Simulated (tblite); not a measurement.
**C₂H₈BGe (charge −1): saddle-point search**

- system: C₂H₈BGe, charge −1
- method: GFN2-xTB saddle search (eigenvector following) and harmonic vibrations, gas phase (tblite 0.8.0)

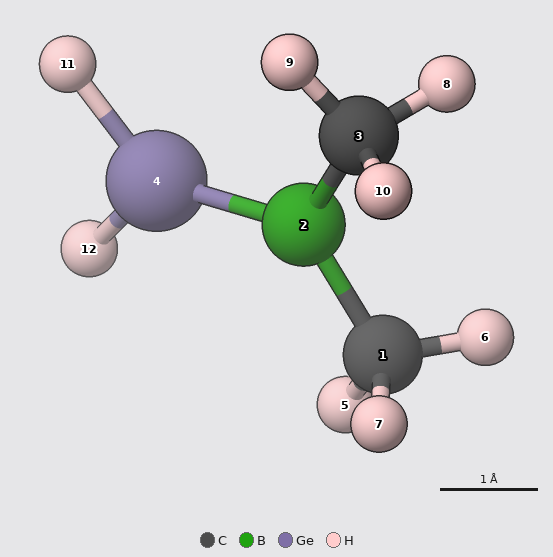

Fig. 1: The starting structure (ball-and-stick view, seen at a tilt; atoms are numbered from 1 in the order of the input). Sticks mark near contacts.

### Key numbers

```tsv
quantity	value
outcome	converged
total energy	−316.5536 eV
point group	C2v
hardware	1 CPU thread, shared host
wall time	1.1 s
peak memory	0.19 GiB
```

### Input
```
{"job": {"xc": "GFN2-xTB", "basis": "xTB", "kind": "saddle"}, "charge": -1, "multiplicity": 1}
C     -0.761658    -1.395251     0.053994
B      0.051636    -0.000744     0.003650
C     -0.835612     1.349314     0.022071
Ge     1.895997     0.051267    -0.093964
H     -0.093792    -2.256207     0.139394
H     -1.460507    -1.453074     0.898219
H     -1.367731    -1.560176    -0.846759
H     -1.272702     1.556341     1.008099
H     -0.245825     2.230616    -0.242759
H     -1.679734     1.310687    -0.677432
H      2.845397     1.253395    -0.167234
H      2.924531    -1.086167    -0.097278
```

The first line tells a small driver script what to run in tblite; the rest is the geometry in Å.

Launch command:
```bash
OMP_NUM_THREADS=1 python <driver script> task.json out
```

### Output
```
step      E/eV     max force
  0    -316.54737   0.0586
  1    -316.55066   0.1227
  2    -316.54913   0.0353
  3    -316.55107   0.0654
  4    -316.55233   0.0899
  5    -316.55298   0.0616
  6    -316.55345   0.0462
  7    -316.55353   0.0073
  8    -316.55355   0.0000
lowest wavenumbers (cm-1): -527.8 134.6 137.0 177.6 237.4 318.5
```

### Trajectory as extended XYZ (Å, eV, eV/Å), 9 frames, from step=0 to step=8
```
12
Properties=species:S:1:pos:R:3:forces:R:3 step=0 energy=-316.54737
C    -0.7617   -1.3953    0.0540   -0.0040   0.0000  -0.0010
B     0.0516   -0.0007    0.0036    0.0060   0.0010   0.0240
C    -0.8356    1.3493    0.0221   -0.0030   0.0000  -0.0010
Ge    1.8960    0.0513   -0.0940   -0.0080  -0.0010  -0.0580
H    -0.0938   -2.2562    0.1394    0.0020   0.0000  -0.0020
H    -1.4605   -1.4531    0.8982    0.0150   0.0040   0.0030
H    -1.3677   -1.5602   -0.8468   -0.0070  -0.0010   0.0080
H    -1.2727    1.5563    1.0081   -0.0130  -0.0140  -0.0080
H    -0.2458    2.2306   -0.2428    0.0020   0.0020   0.0070
H    -1.6797    1.3107   -0.6774    0.0100   0.0110  -0.0080
H     2.8454    1.2534   -0.1672    0.0020   0.0030   0.0190
H     2.9245   -1.0862   -0.0973   -0.0020  -0.0040   0.0160
12
Properties=species:S:1:pos:R:3:forces:R:3 step=1 energy=-316.55066
C    -0.7583   -1.3934    0.0671   -0.0390  -0.0350   0.0060
B     0.0511    0.0022   -0.0052   -0.0070  -0.0010   0.0040
C    -0.8385    1.3500    0.0085   -0.0470   0.0660   0.0040
Ge    1.8957    0.0525   -0.0919    0.0000  -0.0010  -0.0070
H    -0.0831   -2.2548    0.0908   -0.0480   0.0370  -0.0010
H    -1.3988   -1.4694    0.9585    0.0490  -0.0020  -0.0670
H    -1.4260   -1.5407   -0.7951    0.0440   0.0010   0.0680
H    -1.3516    1.5096    0.9704    0.0420  -0.0080  -0.1150
H    -0.2292    2.2435   -0.1721   -0.0770  -0.0800   0.0270
H    -1.6296    1.3441   -0.7572    0.0850   0.0210   0.0800
H     2.8521    1.2491   -0.1723   -0.0010  -0.0010   0.0000
H     2.9162   -1.0927   -0.1015   -0.0010   0.0010   0.0000
12
Properties=species:S:1:pos:R:3:forces:R:3 step=2 energy=-316.54913
C    -0.7578   -1.3932    0.0576    0.0060   0.0080   0.0010
B     0.0513    0.0031   -0.0054    0.0030   0.0000   0.0030
C    -0.8394    1.3506    0.0153    0.0130  -0.0170  -0.0010
Ge    1.8962    0.0526   -0.0889   -0.0020  -0.0010  -0.0070
H    -0.0857   -2.2525    0.1179    0.0100  -0.0090  -0.0010
H    -1.4292   -1.4577    0.9226   -0.0040   0.0010   0.0180
H    -1.3909   -1.5543   -0.8242   -0.0130   0.0000  -0.0080
H    -1.3022    1.5367    0.9925   -0.0210  -0.0050   0.0240
H    -0.2469    2.2378   -0.2181    0.0230   0.0210   0.0030
H    -1.6648    1.3242   -0.7052   -0.0150   0.0000  -0.0320
H     2.8552    1.2471   -0.1652    0.0000   0.0010   0.0000
H     2.9141   -1.0945   -0.0989    0.0000   0.0000   0.0000
12
Properties=species:S:1:pos:R:3:forces:R:3 step=3 energy=-316.55107
C    -0.7579   -1.3931    0.0658   -0.0010   0.0000   0.0010
B     0.0512    0.0027   -0.0057   -0.0030  -0.0010   0.0010
C    -0.8389    1.3502    0.0119   -0.0250   0.0360   0.0010
Ge    1.8957    0.0526   -0.0942    0.0020   0.0000  -0.0020
H    -0.0849   -2.2531    0.1116    0.0000  -0.0010  -0.0020
H    -1.4138   -1.4599    0.9431    0.0040  -0.0010   0.0030
H    -1.4072   -1.5510   -0.8053   -0.0020   0.0020   0.0050
H    -1.3454    1.5101    0.9752    0.0170  -0.0050  -0.0630
H    -0.2330    2.2433   -0.1726   -0.0400  -0.0440   0.0190
H    -1.6337    1.3440   -0.7473    0.0490   0.0130   0.0400
H     2.8532    1.2481   -0.1759   -0.0010   0.0000  -0.0010
H     2.9148   -1.0936   -0.1066    0.0000   0.0000  -0.0010
12
Properties=species:S:1:pos:R:3:forces:R:3 step=4 energy=-316.55233
C    -0.7591   -1.3939    0.0743   -0.0130  -0.0150   0.0010
B     0.0510    0.0009   -0.0045   -0.0040   0.0000  -0.0010
C    -0.8374    1.3493    0.0072   -0.0370   0.0450  -0.0040
Ge    1.8953    0.0522   -0.0976    0.0010   0.0000  -0.0010
H    -0.0861   -2.2559    0.0947   -0.0200   0.0160  -0.0010
H    -1.3925   -1.4677    0.9688    0.0190  -0.0020  -0.0240
H    -1.4320   -1.5419   -0.7816    0.0170   0.0010   0.0280
H    -1.3854    1.4879    0.9514    0.0310  -0.0020  -0.0770
H    -0.2214    2.2445   -0.1309   -0.0550  -0.0540   0.0160
H    -1.5991    1.3636   -0.7867    0.0620   0.0120   0.0640
H     2.8480    1.2513   -0.1828    0.0000  -0.0010  -0.0010
H     2.9186   -1.0903   -0.1123   -0.0010   0.0000  -0.0010
12
Properties=species:S:1:pos:R:3:forces:R:3 step=5 energy=-316.55298
C    -0.7593   -1.3940    0.0782   -0.0250  -0.0310   0.0020
B     0.0510    0.0003   -0.0047   -0.0030   0.0010   0.0000
C    -0.8372    1.3490    0.0016   -0.0050  -0.0010   0.0020
Ge    1.8954    0.0520   -0.0957    0.0000   0.0000  -0.0010
H    -0.0870   -2.2576    0.0675   -0.0400   0.0350   0.0020
H    -1.3668   -1.4791    0.9907    0.0320  -0.0020  -0.0520
H    -1.4578   -1.5285   -0.7603    0.0360  -0.0010   0.0500
H    -1.4030    1.4801    0.9334   -0.0010  -0.0030  -0.0050
H    -0.2208    2.2437   -0.1164    0.0000   0.0030   0.0040
H    -1.5814    1.3711   -0.8049    0.0070   0.0010   0.0000
H     2.8469    1.2523   -0.1799    0.0010  -0.0010  -0.0020
H     2.9200   -1.0894   -0.1093   -0.0010   0.0000   0.0000
12
Properties=species:S:1:pos:R:3:forces:R:3 step=6 energy=-316.55345
C    -0.7582   -1.3933    0.0870    0.0000   0.0000   0.0000
B     0.0511    0.0013   -0.0028    0.0000   0.0000   0.0000
C    -0.8380    1.3493    0.0015   -0.0180   0.0260   0.0010
Ge    1.8949    0.0521   -0.1050    0.0000   0.0000   0.0000
H    -0.0870   -2.2559    0.0787    0.0000   0.0000   0.0000
H    -1.3625   -1.4752    0.9996    0.0000   0.0000   0.0000
H    -1.4574   -1.5324   -0.7476    0.0000   0.0000   0.0000
H    -1.4474    1.4528    0.9103    0.0230   0.0020  -0.0400
H    -0.2167    2.2479   -0.0628   -0.0310  -0.0310   0.0030
H    -1.5442    1.3945   -0.8394    0.0270   0.0050   0.0360
H     2.8482    1.2504   -0.1963    0.0000   0.0000   0.0000
H     2.9173   -1.0913   -0.1231    0.0000   0.0000   0.0000
12
Properties=species:S:1:pos:R:3:forces:R:3 step=7 energy=-316.55353
C    -0.7580   -1.3933    0.0852    0.0000   0.0000   0.0000
B     0.0511    0.0015   -0.0033    0.0000   0.0000   0.0000
C    -0.8382    1.3494    0.0017    0.0030  -0.0040   0.0000
Ge    1.8950    0.0521   -0.1034    0.0000   0.0000   0.0000
H    -0.0867   -2.2557    0.0775    0.0000   0.0000   0.0000
H    -1.3635   -1.4756    0.9970    0.0000   0.0000   0.0000
H    -1.4562   -1.5323   -0.7503    0.0000   0.0000   0.0000
H    -1.4385    1.4582    0.9139   -0.0040  -0.0010   0.0060
H    -0.2193    2.2470   -0.0729    0.0050   0.0050   0.0000
H    -1.5513    1.3903   -0.8314   -0.0040   0.0000  -0.0060
H     2.8488    1.2500   -0.1933    0.0000   0.0000   0.0000
H     2.9169   -1.0917   -0.1207    0.0000   0.0000   0.0000
12
Properties=species:S:1:pos:R:3:forces:R:3 step=8 energy=-316.55355
C    -0.7580   -1.3932    0.0865    0.0000   0.0000   0.0000
B     0.0511    0.0014   -0.0029    0.0000   0.0000   0.0000
C    -0.8381    1.3494    0.0016    0.0000   0.0000   0.0000
Ge    1.8949    0.0521   -0.1046    0.0000   0.0000   0.0000
H    -0.0868   -2.2558    0.0785    0.0000   0.0000   0.0000
H    -1.3626   -1.4752    0.9990    0.0000   0.0000   0.0000
H    -1.4570   -1.5325   -0.7482    0.0000   0.0000   0.0000
H    -1.4451    1.4542    0.9101    0.0000   0.0000   0.0000
H    -0.2185    2.2473   -0.0649    0.0000   0.0000   0.0000
H    -1.5453    1.3939   -0.8367    0.0000   0.0000   0.0000
H     2.8485    1.2501   -0.1955    0.0000   0.0000   0.0000
H     2.9170   -1.0916   -0.1227    0.0000   0.0000   0.0000
```

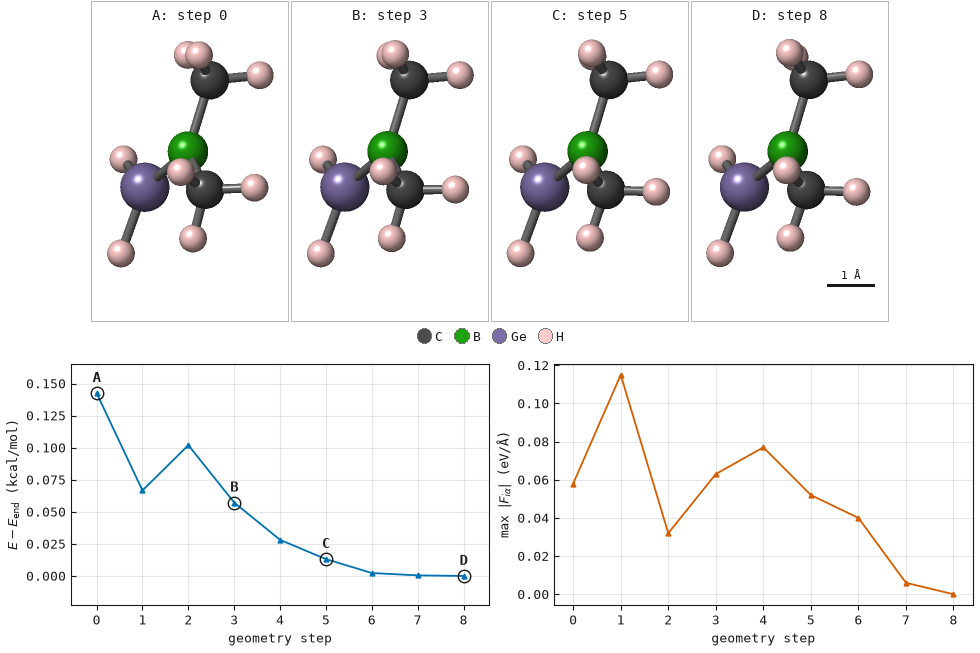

Fig. 2: Frames of the saddle-point search (ball-and-stick view, seen at a tilt) above the curves, on which the letters mark them (steps are counted from 0).

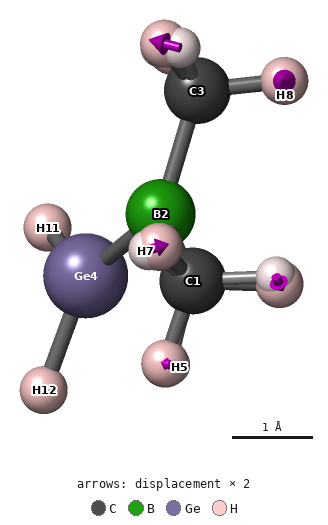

Fig. 3: Start (faint) and end (solid) with the displacements as pink arrows, magnified 2 times (ball-and-stick view, seen at a tilt). The two geometries are laid on each other by the best rigid fit. After 8 geometry steps the energy has fallen by 0.14 kcal/mol. Largest force component: 0.058 eV/Å at the start, under 0.0001 eV/Å at the end. The largest moves after the best rigid fit, 0.22 Å, are those of H8 and H10. Largest moves by element: H 0.22 Å, C 0.03 Å, Ge 0.01 Å, B 0.01 Å. (Atoms are counted from 1 in the order of the input.)

Hardware: one thread of Arm Neoverse V1. The machine was shared with other jobs.
